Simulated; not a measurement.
CH4FIn: nudged elastic band

CH4FIn, SMILES [CH3][InH][F], computed with RKS LDA/def2-SVP.

It belongs to a series of runs on one base structure; here: band between the two ends. Figures and captions count atoms from 1; the log counts them from 0 in places.

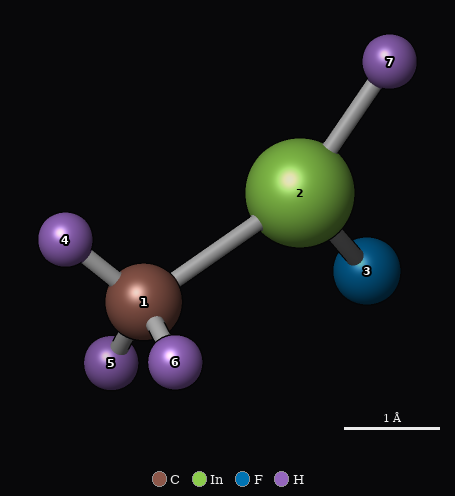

**Figure 1.** The starting structure (ball-and-stick view, seen at a tilt; atoms are numbered from 1 in the order of the input). Sticks mark near contacts.

## Input file
```yaml
crystal:
  periodic: [false, false, false]
  atoms:
    - { symbol: C, position_ang: [-0.915021, 0.419949, -0.273129] }
    - { symbol: In, position_ang: [1.037379, -0.322105, 0.082366] }
    - { symbol: F, position_ang: [0.99308, -1.488057, 1.668401] }
    - { symbol: H, position_ang: [-1.154361, 0.405958, -1.355031] }
    - { symbol: H, position_ang: [-1.631092, -0.209848, 0.290893] }
    - { symbol: H, position_ang: [-0.974752, 1.465104, 0.094992] }
    - { symbol: H, position_ang: [2.644767, -0.271001, -0.508483] }
basis:
  gaussian: { orbitals: def2-SVP }
hamiltonian:
  xc: lda
neb:
  order_check: false
  images: 5
  f_tol: 0.03
  max_iterations: 60
  final_atoms:
    - { symbol: C, position_ang: [-0.93925917, 0.35635774, -0.28247973] }
    - { symbol: In, position_ang: [0.9985955, -0.43111372, 0.05554699] }
    - { symbol: F, position_ang: [1.4158154, -0.29067346, 1.97425601] }
    - { symbol: H, position_ang: [-0.84382028, 1.3745563, -0.71307206] }
    - { symbol: H, position_ang: [-1.5080427, -0.28245944, -0.98742723] }
    - { symbol: H, position_ang: [-1.46114925, 0.41813665, 0.69304901] }
    - { symbol: H, position_ang: [2.3378605, -1.14480407, -0.73986398] }
  initial_path:
    images:
      - { positions_ang: [[-0.915021, 0.419949, -0.273129], [1.037379, -0.322105, 0.082366], [0.99308, -1.488057, 1.668401], [-1.154361, 0.405958, -1.355031], [-1.631092, -0.209848, 0.290893], [-0.974752, 1.465104, 0.094992], [2.644767, -0.271001, -0.508483]] }
      - { positions_ang: [[-0.93378255, 0.42418235, -0.28202909], [1.04314381, -0.34414167, 0.07264024], [1.06967371, -1.27614026, 1.76397934], [-1.11001422, 0.59557351, -1.31596357], [-1.62023059, -0.29161174, 0.08752001], [-1.06388238, 1.33527996, 0.24074153], [2.61509223, -0.44314215, -0.56687947]] }
      - { positions_ang: [[-0.9525441, 0.42841571, -0.29092917], [1.04890862, -0.36617835, 0.06291448], [1.14626741, -1.06422351, 1.85955769], [-1.06566743, 0.78518903, -1.27689614], [-1.60936919, -0.37337549, -0.11585298], [-1.15301276, 1.20545591, 0.38649107], [2.58541745, -0.6152833, -0.62527593]] }
      - { positions_ang: [[-0.97130566, 0.43264906, -0.29982926], [1.05467343, -0.38821502, 0.05318871], [1.22286112, -0.85230677, 1.95513603], [-1.02132065, 0.97480454, -1.23782871], [-1.59850778, -0.45513923, -0.31922597], [-1.24214314, 1.07563187, 0.5322406], [2.55574268, -0.78742445, -0.6836724]] }
      - { positions_ang: [[-0.96062349, 0.40721862, -0.29404609], [1.03598079, -0.40251459, 0.05397481], [1.28717921, -0.66509566, 1.96150936], [-0.96215386, 1.10805513, -1.06290983], [-1.56835275, -0.3975793, -0.54195972], [-1.31514518, 0.8564668, 0.5858434], [2.48311528, -0.90655099, -0.70240293]] }
      - { positions_ang: [[-0.94994133, 0.38178818, -0.28826291], [1.01728815, -0.41681415, 0.0547609], [1.35149731, -0.47788456, 1.96788268], [-0.90298707, 1.24130571, -0.88799095], [-1.53819773, -0.34001937, -0.76469348], [-1.38814721, 0.63730173, 0.6394462], [2.41048789, -1.02567753, -0.72113345]] }
      - { positions_ang: [[-0.93925917, 0.35635774, -0.28247973], [0.9985955, -0.43111372, 0.05554699], [1.4158154, -0.29067346, 1.97425601], [-0.84382028, 1.3745563, -0.71307206], [-1.5080427, -0.28245944, -0.98742723], [-1.46114925, 0.41813665, 0.69304901], [2.3378605, -1.14480407, -0.73986398]] }
```

Launched with:
```bash
dft run input.yaml --threads 1 --pin off --max-ram 2048MiB --backend cpu --events-out ev --progress --plain --runs-dir out
```

## Log
```
Engine: dft, aarch64-unknown-linux-gnu
Functional definition: SPW92
  exchange = slater_x
  correlation = pw_c
854 factors; their error is unknown
mean field evaluation 1: about -8942.4378 eV, gradient 6.9e1 eV
mean field evaluation 2: about -8870.2000 eV, gradient 1.9e2 eV
mean field evaluation 4: about -8952.8301 eV, gradient 1.4e1 eV
mean field evaluation 8: about -8953.3028 eV, gradient 6.8e-2 eV
mean field evaluation 16: about -8953.2771 eV, gradient 2.4e-5 eV
mean field -8953.27705764 eV, -329.0268631191 hartree, gradient 2.4e-5 eV, S^2 0.000000; 0 other end points of the search recorded, 0 dependent functions left out
the calculation of the forces begins
reference -8953.27710226 eV, -329.0268647587 hartree; 20, 20 occupied and 54, 54 virtual orbitals, 854 factors
854 factors; their error is unknown
mean field evaluation 32: about -8953.2769 eV, gradient 4.0e-5 eV
mean field -8953.27688449 eV, -329.0268567559 hartree, gradient 4.0e-5 eV, S^2 0.000000; 0 other end points of the search recorded, 0 dependent functions left out
[... from here on the field's lines of each further geometry are left out, up to the last ...]
NEB iter   1: max|band force component| = 2.772e0 eV/Å  barrier→ = 0.2774 eV  barrier← = 0.2772 eV  Δτ_max = 0.1259 Å  (175 SCF iters)
NEB iter   2: max|band force component| = 5.530e-1 eV/Å  barrier→ = 0.0252 eV  barrier← = 0.0250 eV  Δτ_max = 0.0723 Å  (138 SCF iters)
NEB iter   3: max|band force component| = 9.883e-2 eV/Å  barrier→ = 0.0031 eV  barrier← = 0.0029 eV  CI = image 2  Δτ_max = 0.0202 Å  (140 SCF iters)
NEB iter   4: max|band force component| = 5.737e-2 eV/Å  barrier→ = 0.0020 eV  barrier← = 0.0018 eV  CI = image 2  Δτ_max = 0.0041 Å  (139 SCF iters)
the calculation of the forces begins
reference -8953.27736958 eV, -329.0268745826 hartree; 20, 20 occupied and 54, 54 virtual orbitals, 854 factors
854 factors; their error is unknown
mean field evaluation 320: about -8953.2751 eV, gradient 7.6e-6 eV
mean field -8953.27511741 eV, -329.0267918168 hartree, gradient 7.6e-6 eV, S^2 0.000000; 1 other end points of the search recorded, 0 dependent functions left out
the calculation of the forces begins
reference -8953.27516243 eV, -329.0267934716 hartree; 20, 20 occupied and 54, 54 virtual orbitals, 854 factors
NEB iter   5: max|band force component| = 1.493e-2 eV/Å  barrier→ = 0.0019 eV  barrier← = 0.0018 eV  CI = image 2  Δτ_max = 0.0000 Å  (245 SCF iters)
```

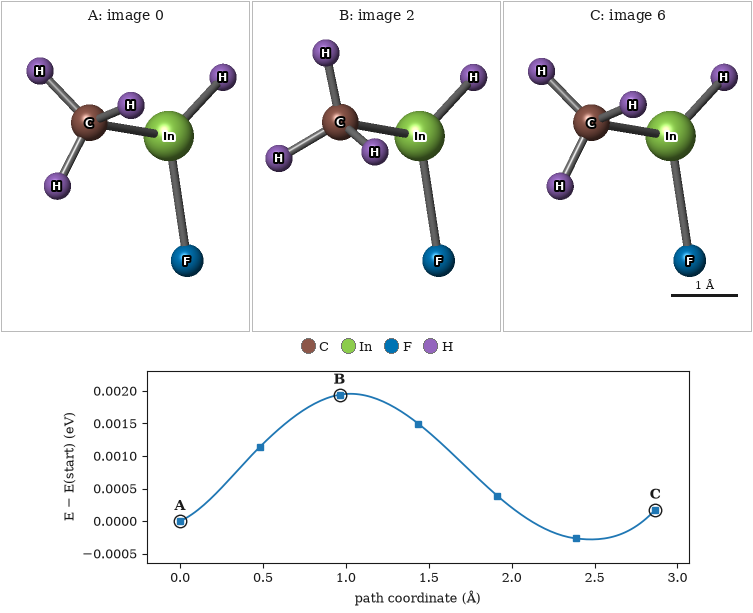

**Figure 2.** Images of the last band (counted from 0; ball-and-stick, seen at a tilt) above the energy along the path; the line is a cubic interpolation that uses the forces. The highest image is number 2, 0.002 eV above the start and 0.002 eV above the end (the climbing image); start and end have the same energy. The path is 2.87 Å long. The band converged in 5 iterations.

```
Total energy: -8953.27516243 eV, -329.0267934716 hartree
Atom 0 at    -0.918166     0.403892    -0.292799 Å, force     0.006660     0.005245    -0.006273 eV/Å
Atom 1 at     1.025943    -0.357205     0.066745 Å, force     0.000300    -0.001497     0.004968 eV/Å
Atom 2 at     1.118344    -1.068757     1.900553 Å, force    -0.001374     0.001404    -0.004271 eV/Å
Atom 3 at    -1.026513     0.781732    -1.327940 Å, force    -0.000716    -0.003230     0.002192 eV/Å
Atom 4 at    -1.650024    -0.408230    -0.106132 Å, force    -0.001305     0.001649     0.002608 eV/Å
Atom 5 at    -1.107535     1.224347     0.429397 Å, force    -0.003384    -0.003630     0.001717 eV/Å
Atom 6 at     2.557951    -0.575779    -0.669815 Å, force    -0.000181     0.000058    -0.000941 eV/Å
Dipole moment:    -0.204528     0.276733    -0.564468 e Å
this run last wrote the band of iteration 5 to [file]
```

## The last band as extended XYZ (Å, eV, eV/Å)
```
7
Properties=species:S:1:pos:R:3:forces:R:3 image=0 energy=-8953.27706
C    -0.9150    0.4199   -0.2731    0.0082  -0.0016   0.0007
In    1.0374   -0.3221    0.0824   -0.0064  -0.0016   0.0056
F     0.9931   -1.4881    1.6684    0.0020  -0.0002  -0.0024
H    -1.1544    0.4060   -1.3550   -0.0018  -0.0005   0.0028
H    -1.6311   -0.2098    0.2909    0.0010   0.0044  -0.0032
H    -0.9748    1.4651    0.0950   -0.0018  -0.0020  -0.0022
H     2.6448   -0.2710   -0.5085   -0.0010   0.0016  -0.0012
7
Properties=species:S:1:pos:R:3:forces:R:3 image=1 energy=-8953.27592
C    -0.9171    0.4095   -0.2861    0.0059  -0.0023  -0.0045
In    1.0313   -0.3406    0.0735   -0.0013  -0.0020   0.0024
F     1.0529   -1.2843    1.8016   -0.0011   0.0006  -0.0031
H    -1.0894    0.5965   -1.3640   -0.0006  -0.0008   0.0027
H    -1.6513   -0.3244    0.1020   -0.0002   0.0031   0.0025
H    -1.0311    1.3606    0.2742   -0.0028  -0.0001   0.0000
H     2.6047   -0.4173   -0.6012    0.0001   0.0014   0.0000
7
Properties=species:S:1:pos:R:3:forces:R:3 image=2 energy=-8953.27512
C    -0.9182    0.4039   -0.2928    0.0067   0.0052  -0.0063
In    1.0259   -0.3572    0.0667    0.0003  -0.0015   0.0050
F     1.1183   -1.0688    1.9006   -0.0014   0.0014  -0.0043
H    -1.0265    0.7817   -1.3279   -0.0007  -0.0032   0.0022
H    -1.6500   -0.4082   -0.1061   -0.0013   0.0016   0.0026
H    -1.1075    1.2243    0.4294   -0.0034  -0.0036   0.0017
H     2.5580   -0.5758   -0.6698   -0.0002   0.0001  -0.0009
7
Properties=species:S:1:pos:R:3:forces:R:3 image=3 energy=-8953.27556
C    -0.9197    0.3970   -0.2938   -0.0051   0.0149  -0.0007
In    1.0205   -0.3737    0.0633    0.0032  -0.0020   0.0011
F     1.1912   -0.8432    1.9678    0.0003   0.0007   0.0003
H    -0.9703    0.9505   -1.2517   -0.0001  -0.0053   0.0036
H    -1.6323   -0.4533   -0.3202    0.0020   0.0004  -0.0007
H    -1.1918    1.0626    0.5502    0.0004  -0.0078  -0.0032
H     2.5024   -0.7400   -0.7156   -0.0008  -0.0009  -0.0004
7
Properties=species:S:1:pos:R:3:forces:R:3 image=4 energy=-8953.27667
C    -0.9244    0.3883   -0.2891    0.0053   0.0118   0.0069
In    1.0141   -0.3916    0.0598   -0.0002  -0.0006   0.0049
F     1.2609   -0.6571    1.9952   -0.0009   0.0017  -0.0037
H    -0.9152    1.1268   -1.1151   -0.0020  -0.0059  -0.0014
H    -1.6024   -0.4478   -0.5584   -0.0005   0.0009  -0.0029
H    -1.2820    0.8604    0.6475   -0.0009  -0.0069  -0.0023
H     2.4490   -0.8791   -0.7398   -0.0008  -0.0011  -0.0015
7
Properties=species:S:1:pos:R:3:forces:R:3 image=5 energy=-8953.27732
C    -0.9315    0.3734   -0.2845    0.0064   0.0025   0.0081
In    1.0066   -0.4111    0.0580   -0.0016   0.0005   0.0032
F     1.3352   -0.4764    1.9982   -0.0011   0.0005  -0.0032
H    -0.8701    1.2724   -0.9306   -0.0022  -0.0032  -0.0021
H    -1.5616   -0.3874   -0.7886   -0.0007   0.0021  -0.0019
H    -1.3730    0.6397    0.6960   -0.0004  -0.0023  -0.0032
H     2.3943   -1.0106   -0.7486   -0.0003  -0.0002  -0.0009
7
Properties=species:S:1:pos:R:3:forces:R:3 image=6 energy=-8953.27688
C    -0.9393    0.3564   -0.2825    0.0072  -0.0091   0.0081
In    0.9986   -0.4311    0.0555   -0.0071   0.0021  -0.0015
F     1.4158   -0.2907    1.9743    0.0029  -0.0009   0.0064
H    -0.8438    1.3746   -0.7131   -0.0043  -0.0041  -0.0075
H    -1.5080   -0.2825   -0.9874    0.0006   0.0131   0.0054
H    -1.4611    0.4181    0.6930    0.0015  -0.0026  -0.0091
H     2.3379   -1.1448   -0.7399   -0.0008   0.0015  -0.0017
```

## Results in brief

```json
{"quantity": "outcome", "value": "converged"}
{"quantity": "highest image above the start", "value": "0.002 eV"}
{"quantity": "highest image above the end", "value": "0.002 eV"}
{"quantity": "hardware", "value": "1 thread of Arm Neoverse N1, 24 GiB of memory available, shared host"}
{"quantity": "wall time", "value": "57 s"}
{"quantity": "peak memory", "value": "0.13 GiB"}
```

## Remarks

Whether the highest image is a saddle point, and of what order, was not checked.
